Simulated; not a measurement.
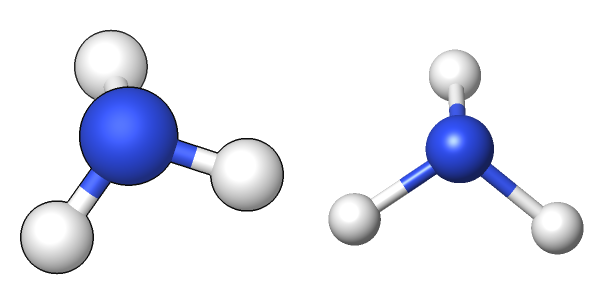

Source: calculation with the program.

Two views of one molecule. Colours: nitrogen blue, hydrogen white.

Question: Count the atoms of each element.

Answer: NH3, 4 atoms: 1 nitrogen and 3 hydrogen.

Question: How many bonds of each kind are drawn?

Answer: 3 N–H. Sticks follow a distance rule.

Timing: the PBE0-D4/def2-TZVP relaxation behind this (4 atoms in its input) took 0.66 s of wall time on 4 threads of AMD EPYC 7R13. The host was shared with other jobs. The program was a development build.
